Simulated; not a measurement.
## C2H9FN2OSi: molecular dynamics (part 3 of 3)

C2H9FN2OSi; RKS PBE0-D4/STO-3G. It belongs to a series of runs on one base structure; here: dynamics from the start.

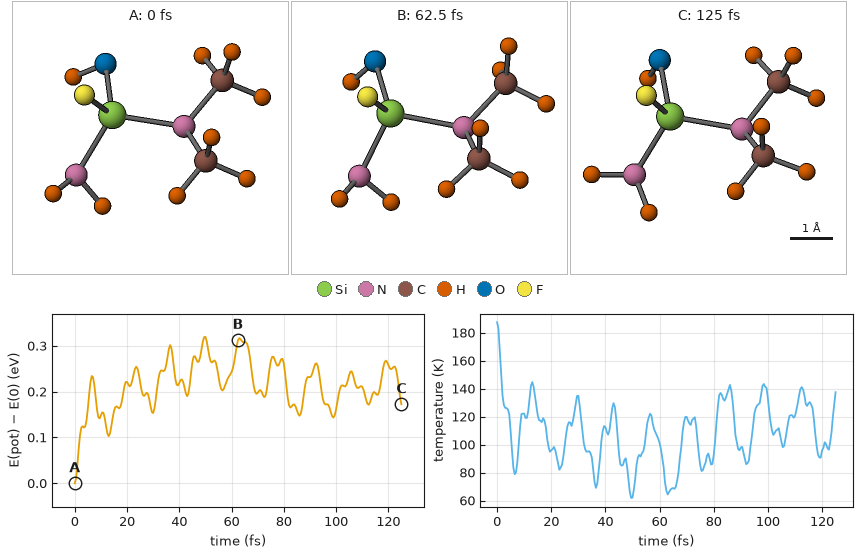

Fig. 1: Frames of the molecular dynamics (ball-and-stick, seen at a tilt) above the curves, on which the letters mark them. The trajectory kept here has 251 frames over 125 fs. The temperature starts at 188 K, ranges from 62 to 188 K and averages 110 K over the second half. The potential energy ends 0.172 eV above its first value. After an unweighted best fit of the last frame on the first, the root-mean-square displacement is 0.34 Å, and H16 has moved furthest (0.88 Å).

```
Total energy: -17606.93859756 eV, -647.0430590486 hartree
Atom 0 at     0.040119    -0.250196     0.084909 Å, force     0.770460     0.598280    -0.622845 eV/Å
Atom 1 at     0.048971    -0.394135     1.828328 Å, force    -0.605504     0.059596     0.977513 eV/Å
Atom 2 at    -1.256567    -0.212143     2.558540 Å, force    -0.336740     0.156274    -0.931344 eV/Å
Atom 3 at    -2.059050    -0.781759     2.032017 Å, force     0.463783     0.058498     0.304638 eV/Å
Atom 4 at    -1.235030    -0.552454     3.615642 Å, force     0.335953     0.007078    -0.369840 eV/Å
Atom 5 at    -1.608547     0.850784     2.551139 Å, force     0.272831    -0.304822     0.196715 eV/Å
Atom 6 at     1.159384     0.328490     2.513320 Å, force    -0.258874    -0.502937     0.104562 eV/Å
Atom 7 at     1.516077    -0.255934     3.385623 Å, force     0.150428     0.062360    -0.256221 eV/Å
Atom 8 at     1.959231     0.475344     1.773676 Å, force     0.279269    -0.104627     0.059910 eV/Å
Atom 9 at     0.873401     1.316106     2.900546 Å, force    -0.218877     0.331420    -0.028566 eV/Å
Atom 10 at     1.595879     0.286000    -0.439570 Å, force    -0.807754    -0.316125     0.388708 eV/Å
Atom 11 at     2.024164    -0.566041    -0.780096 Å, force     0.095593    -0.123076    -0.046769 eV/Å
Atom 12 at    -0.968678     0.951408    -0.350245 Å, force    -0.145641    -0.062393    -0.110746 eV/Å
Atom 13 at    -0.319002    -1.789670    -0.687995 Å, force    -0.691617    -0.351410     0.683626 eV/Å
Atom 14 at    -1.110526    -2.297926    -0.195742 Å, force     0.689869     0.320742    -0.339961 eV/Å
Atom 15 at    -0.646698    -1.697344    -1.674740 Å, force     0.006822     0.171140    -0.009380 eV/Å
Dipole moment:    -0.279886    -0.132239    -0.071780 e Å
```

### Trajectory as extended XYZ (Å, eV, eV/Å), 6 of the 251 frames kept, from step=0 to step=250
```
16
Properties=species:S:1:pos:R:3:forces:R:3 step=0 time_fs=0.0 energy=-17607.11107 temperature=187.5
Si    0.0746   -0.1725    0.0629   -0.0024  -0.0024  -0.0001
N     0.0510   -0.3371    1.7972    0.0002   0.0022  -0.0024
C    -1.2382   -0.2809    2.5137   -0.0008  -0.0014   0.0008
H    -2.0179   -0.7860    1.9211    0.0001   0.0000  -0.0001
H    -1.1607   -0.8019    3.4842    0.0000   0.0006  -0.0001
H    -1.5879    0.7512    2.7227    0.0005   0.0000  -0.0002
C     1.1592    0.2576    2.5714    0.0006  -0.0013  -0.0005
H     1.3322   -0.3114    3.5021   -0.0001   0.0004   0.0001
H     2.0742    0.2181    1.9588    0.0000   0.0004   0.0005
H     0.9796    1.3137    2.8575   -0.0002   0.0002  -0.0004
O     1.7049    0.0390   -0.3328   -0.0001  -0.0067  -0.0074
H     1.8377   -0.5508   -1.1457    0.0005   0.0062   0.0069
F    -0.7927    1.1034   -0.4592    0.0011  -0.0012   0.0008
N    -0.5721   -1.5826   -0.7435   -0.0154  -0.0051   0.0069
H    -0.6661   -2.4053   -0.1131    0.0013   0.0106  -0.0105
H    -1.5131   -1.4301   -1.1621    0.0148  -0.0025   0.0057
16
Properties=species:S:1:pos:R:3:forces:R:3 step=50 time_fs=25.0 energy=-17606.88981 temperature=99.8
Si    0.0727   -0.1697    0.0609    1.6236  -0.4253   0.3083
N     0.0719   -0.3388    1.7997    0.0417   0.3145   0.5286
C    -1.2822   -0.2767    2.4148    0.8116  -0.2882   0.5248
H    -1.9431   -0.8624    1.7616   -0.3368  -0.1324   0.1770
H    -1.1873   -0.7745    3.4097   -0.5847   0.3459  -0.3777
H    -1.7422    0.7366    2.5449    0.3991  -0.3051   0.0020
C     1.1658    0.2371    2.6315   -0.3167   0.6055  -0.2678
H     1.1851   -0.1039    3.6874   -0.2403  -0.5484  -0.4417
H     2.1188   -0.0167    2.1390    0.0631   0.0582   0.1723
H     1.1087    1.3435    2.7199    0.0800   0.0094  -0.2044
O     1.6881    0.1163   -0.4493   -0.3895  -0.8432  -0.5996
H     1.8033   -0.5232   -1.2613   -0.2290   0.6973   0.9619
F    -0.8191    1.0828   -0.3933   -0.6658   0.5370  -0.3673
N    -0.5225   -1.6375   -0.6353   -0.8141  -0.3391  -0.5153
H    -0.3606   -2.4975   -0.0642   -0.1475   0.3937  -0.1236
H    -1.5315   -1.6359   -0.9356    0.7054  -0.0797   0.2224
16
Properties=species:S:1:pos:R:3:forces:R:3 step=100 time_fs=50.0 energy=-17606.79154 temperature=62.1
Si    0.1005   -0.1554    0.0693    0.2400  -0.6924  -0.4083
N     0.0908   -0.3731    1.7989    0.3615   0.3556   0.6802
C    -1.2554   -0.2425    2.3933   -0.1017  -1.2139  -0.7596
H    -1.9437   -0.8102    1.7313   -0.0992   0.3506   0.3833
H    -1.1917   -0.7730    3.3338   -0.4915  -0.2344   0.9749
H    -1.6763    0.7581    2.5759    0.1859   0.4011  -0.1411
C     1.1141    0.2443    2.6802    0.6865   0.7752  -1.1510
H     1.0064    0.0065    3.7448   -0.4532  -0.2056   0.0993
H     2.1301   -0.0742    2.3829   -0.1724  -0.1456  -0.1038
H     1.1030    1.3457    2.5526    0.0910   0.0874   0.5276
O     1.6465    0.1573   -0.5391    0.4285  -0.9009  -0.9096
H     1.7974   -0.5769   -1.2711   -0.4228   1.0676   1.1990
F    -0.9089    1.0503   -0.3482   -0.0202  -0.0309  -0.0931
N    -0.4803   -1.6932   -0.6176   -0.6559   0.4324  -0.1593
H    -0.3912   -2.4560    0.1004    0.0237   0.2445  -0.0259
H    -1.5273   -1.5927   -0.7359    0.4000  -0.2907  -0.1124
16
Properties=species:S:1:pos:R:3:forces:R:3 step=150 time_fs=75.0 energy=-17606.84472 temperature=85.3
Si    0.1082   -0.1824    0.0592   -0.8853  -0.2677   0.2248
N     0.1120   -0.4100    1.8200    0.0056   0.3939   0.6420
C    -1.2510   -0.2121    2.4019   -0.0011  -0.9539   1.1759
H    -1.9725   -0.7639    1.7869   -0.2848   0.2126  -0.2617
H    -1.2716   -0.7317    3.3967   -0.0060   0.4962  -0.4829
H    -1.6243    0.8311    2.5844    0.4585  -0.3923  -0.4446
C     1.1068    0.2916    2.7040   -0.4291   0.1652  -0.8009
H     1.0389   -0.0289    3.7683   -0.2508   0.1017  -0.5272
H     2.1250    0.0959    2.3578    0.3160  -0.1981  -0.1818
H     0.9455    1.3815    2.6183    0.1851   0.2014   0.6028
O     1.6163    0.1910   -0.5706    0.9092  -0.8405  -0.7939
H     1.8904   -0.6410   -1.1389   -0.5918   1.1340   0.8839
F    -0.9662    0.9957   -0.3236    0.4109  -0.1699  -0.0389
N    -0.4509   -1.6946   -0.6092    0.5455   0.2739  -0.0995
H    -0.5401   -2.4436    0.0889   -0.0153  -0.3339   0.3608
H    -1.3248   -1.6881   -1.1509   -0.3665   0.1774  -0.2588
16
Properties=species:S:1:pos:R:3:forces:R:3 step=200 time_fs=100.0 energy=-17606.94971 temperature=133.1
Si    0.0717   -0.2195    0.0951    0.3260   0.0434  -0.9864
N     0.0879   -0.3750    1.8208   -0.2969   0.0212   1.1704
C    -1.2528   -0.1908    2.4392   -0.4705  -0.8880  -0.1831
H    -2.0088   -0.7622    1.8734    0.1232  -0.0302  -0.1352
H    -1.2863   -0.6081    3.4538    0.2417   0.0487   0.2913
H    -1.6461    0.8354    2.4906    0.2982   0.4788   0.0096
C     1.1304    0.3205    2.6325    0.0041   0.4029  -1.3733
H     1.2615   -0.1436    3.6133    0.0977  -0.4011   0.2750
H     2.0856    0.2970    2.0521   -0.4512   0.0493   0.5447
H     0.8457    1.3779    2.8131    0.2575   0.0116   0.0025
O     1.5654    0.2393   -0.5344    0.7017  -0.6372  -0.1969
H     1.9544   -0.6360   -0.9147   -0.3873   0.7297   0.3307
F    -0.9571    0.9546   -0.3198   -0.3482   0.3929  -0.1647
N    -0.3766   -1.7336   -0.6630    0.4633  -0.0346   1.0049
H    -0.9081   -2.3187    0.0115   -0.1194  -0.2955  -0.1373
H    -0.9678   -1.6311   -1.4986   -0.4399   0.1080  -0.4522
16
Properties=species:S:1:pos:R:3:forces:R:3 step=250 time_fs=125.0 energy=-17606.93858 temperature=137.5
Si    0.0401   -0.2502    0.0849    0.7705   0.5983  -0.6228
N     0.0490   -0.3941    1.8283   -0.6055   0.0596   0.9775
C    -1.2566   -0.2121    2.5585   -0.3367   0.1563  -0.9313
H    -2.0590   -0.7818    2.0320    0.4638   0.0585   0.3046
H    -1.2350   -0.5525    3.6156    0.3360   0.0071  -0.3698
H    -1.6085    0.8508    2.5511    0.2728  -0.3048   0.1967
C     1.1594    0.3285    2.5133   -0.2589  -0.5029   0.1046
H     1.5161   -0.2559    3.3856    0.1504   0.0624  -0.2562
H     1.9592    0.4753    1.7737    0.2793  -0.1046   0.0599
H     0.8734    1.3161    2.9005   -0.2189   0.3314  -0.0286
O     1.5959    0.2860   -0.4396   -0.8078  -0.3161   0.3887
H     2.0242   -0.5660   -0.7801    0.0956  -0.1231  -0.0468
F    -0.9687    0.9514   -0.3502   -0.1456  -0.0624  -0.1107
N    -0.3190   -1.7897   -0.6880   -0.6916  -0.3514   0.6836
H    -1.1105   -2.2979   -0.1957    0.6899   0.3207  -0.3400
H    -0.6467   -1.6973   -1.6747    0.0068   0.1711  -0.0094
```

This output came from the following input.

### Input
```yaml
crystal:
  periodic: [false, false, false]
  atoms:
    - { symbol: Si, position_ang: [0.07455, -0.172487, 0.062946] }
    - { symbol: "N", position_ang: [0.051012, -0.33713, 1.797193] }
    - { symbol: C, position_ang: [-1.238186, -0.280873, 2.513721] }
    - { symbol: H, position_ang: [-2.017901, -0.786047, 1.921077] }
    - { symbol: H, position_ang: [-1.160703, -0.801854, 3.484176] }
    - { symbol: H, position_ang: [-1.587873, 0.751193, 2.722676] }
    - { symbol: C, position_ang: [1.15919, 0.257557, 2.571445] }
    - { symbol: H, position_ang: [1.332173, -0.311366, 3.50206] }
    - { symbol: H, position_ang: [2.07416, 0.218061, 1.958782] }
    - { symbol: H, position_ang: [0.979631, 1.313686, 2.857485] }
    - { symbol: O, position_ang: [1.704889, 0.038961, -0.332755] }
    - { symbol: H, position_ang: [1.837676, -0.550777, -1.145711] }
    - { symbol: F, position_ang: [-0.792696, 1.103387, -0.459153] }
    - { symbol: "N", position_ang: [-0.572096, -1.582563, -0.743498] }
    - { symbol: H, position_ang: [-0.666142, -2.405267, -0.113128] }
    - { symbol: H, position_ang: [-1.513085, -1.430082, -1.162116] }
basis:
  gaussian: { orbitals: STO-3G }
hamiltonian:
  xc: pbe0
  dispersion: d4
md:
  timestep: 0.5
  n_steps: 250
  ensemble: nvt_langevin
  temperature: 200.0
  initial_velocities: maxwell_boltzmann
  seed: 295378
  friction: 0.001
```

Run as:
```bash
dft run input.yaml --threads 1 --pin off --max-ram 2048MiB --backend cpu --events-out ev --progress --plain --runs-dir out
```

### Results in brief

- outcome: finished
- mean temperature over the second half: 110 K
- trajectory: 250 steps, 125 fs
- ensemble: nvt_langevin
- temperature in the input: 200.0 K
- time step: 0.5 fs
- potential energy (last step): −17606.9386 eV
- mean-field energy (last step): −17606.6152 eV
- largest force (length of the vector) (last step): 1.157 eV/Å
- hardware: 1 thread of Arm Neoverse V2, 24 GiB of memory available, shared host
- wall time: 16 min
- peak memory: 0.13 GiB

So short a trajectory is not equilibrated. The logged temperature at the start can lie below the typed one, since it is counted over all degrees of freedom. The mean temperature stays far from the 200 K of the thermostat over the second half: the run isn't equilibrated.
